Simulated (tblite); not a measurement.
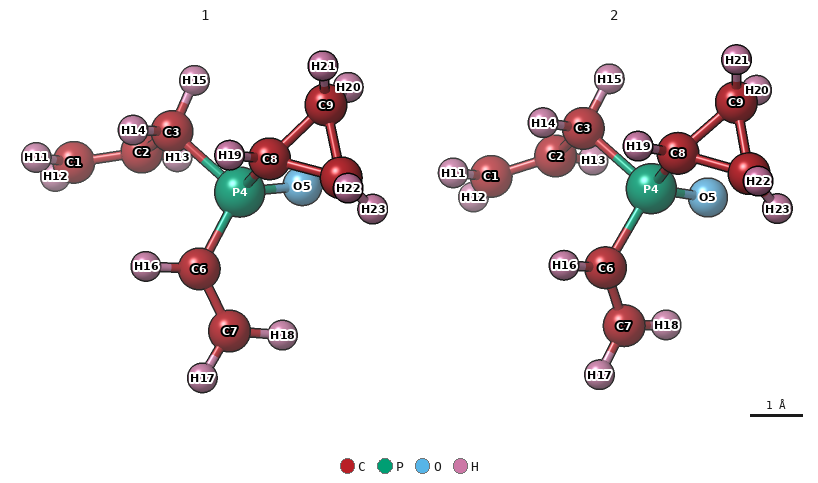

Two geometries of C$_{8}$H$_{13}$OP, drawn at one scale. One is the start of a relaxation, the other its converged end. A ball-and-stick model, seen from a free direction.

These are results of GFN2-xTB geometry optimisation, gas phase (tblite 0.8.0), not measurements. 

Which geometry has the lower energy?

Structure 2 is the relaxed one. An H atom moves most after the best rigid fit: 0.91 Å. By element the largest moves are H 0.91 Å, C 0.49 Å, O 0.24 Å, P 0.16 Å. Among the contacts that change: C–P 1.737 → 1.814 Å, C–P 1.816 → 1.851 Å, O–P 1.498 → 1.466 Å, C–C 1.348 → 1.320 Å. Bond angles that change, for instance: O–P–C 125.3° → 114.4°, O–P–C 103.2° → 114.1°, P–C–C 120.0° → 115.0°. Groups turn about C–P by about 25°. Over 103 geometry steps the energy falls by 10.5 kcal/mol.

The GFN2-xTB geometry optimisation behind this (23 atoms in its input) took 0.96 s of wall time on one thread of Arm Neoverse V1, with a peak memory of 0.18 GiB. The host was shared, so the time is rough.
